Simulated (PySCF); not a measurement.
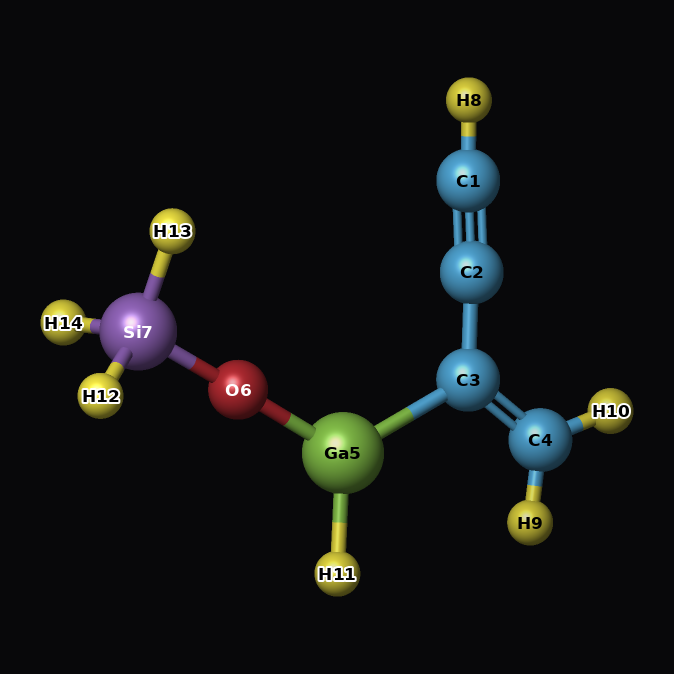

The geometry was computed by an optimisation with GFN2-xTB. No frequency run is at hand to confirm it as a minimum. Method: B3LYP/pcJ-1 (pcSseg-1 on Ga) indirect spin-spin coupling, non-relativistic, gas phase (PySCF 2.14.0). Isotopes: 13C, 1H, 17O, 29Si.

Give the spin–spin coupling constants of these pairs, with the number of bonds between them: O6/Si7, Si7/H12, Si7/H14, Si7/H13, C3/Si7, Si7/H11.

```
    pair  bonds apart  J (Hz)
 O6, Si7            1   −15.9
Si7, H12            1  −229.7
Si7, H14            1  −229.9
Si7, H13            1  −232.0
 C3, Si7            3    −0.5
Si7, H11            3    −2.4
```

The geometry is semi-empirical. Around Ga, Si such bond lengths and angles can be off by a tenth of an ångström or more and by several degrees, and values that hang on the shape move with them.

The PySCF run behind this (14 atoms in its input) took 2.6 min of wall time on one thread of Arm Neoverse N1, with a peak memory of 1.2 GiB. The host was shared with other jobs.
